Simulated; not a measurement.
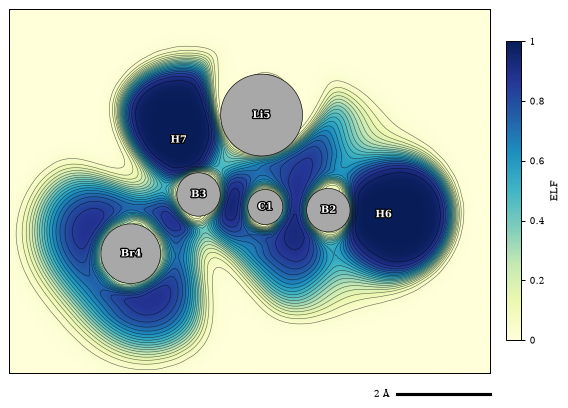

Figure. CH2B2BrLi. Electron localisation function on the molecular plane. Grey discs cover the atomic cores.

Geometry: r2SCAN-D4/def2-SVP.

Computed with isolated molecule in a Gaussian basis; Kohn-Sham density functional theory, functional PBE0.

Input file:

```
basis:
  gaussian:
    orbitals: def2-TZVPD
crystal:
  periodic: [false, false, false]
  atoms:
    - {symbol: C, position_ang: [-0.526263, 0.390917, 0.309902]}
    - {symbol: B, position_ang: [-0.794288, -0.686299, 1.089883]}
    - {symbol: B, position_ang: [-0.432117, 1.587586, -0.521182]}
    - {symbol: Br, position_ang: [1.146006, 2.365038, -1.324409]}
    - {symbol: Li, position_ang: [-2.401274, 1.011143, 0.213081]}
    - {symbol: H, position_ang: [-0.993789, -1.637486, 1.772169]}
    - {symbol: H, position_ang: [-1.449731, 2.254243, -0.798447]}
hamiltonian:
  xc: {name: PBE0}
output: {forces: true, orbitals: {seedname: orbitals}}
```

Launched as:

```sh
dft run input.yaml --threads 1 --pin off --max-ram 2610MiB --events-out events.jsonl --progress --plain --runs-dir runs
```

What do the fields say about this system?

- The section cuts through C, B, Br, Li and H sites.
- C–B (1.36 Å): the ELF peaks at about 0.90 between the atoms; localised, covalent bonding.
- B–Br (1.93 Å): the ELF peaks at about 0.90 between the atoms, as expected for a shared but strongly polarised pair.
- C–Li (1.98 Å): the ELF peaks at about 0.70 in the valence shell of C, 0.8 Å from its nucleus, and is about 0.60 at the midpoint.
- Li–B (2.18 Å): the ELF is about 0.35 at the midpoint.
- B–H (1.19 Å): the ELF climbs to about 1 towards the hydrogen, as it does in any bond to H: an ordinary covalent bond to hydrogen.
- The ELF also peaks beside Br4, away from the bonds: lone-pair regions.

Timing: the run behind this (7 atoms in its input) needed 7.5 s of wall time on one thread of Intel Xeon 6975P-C (Granite Rapids). The host was shared, so the time is rough. The program was a development build.
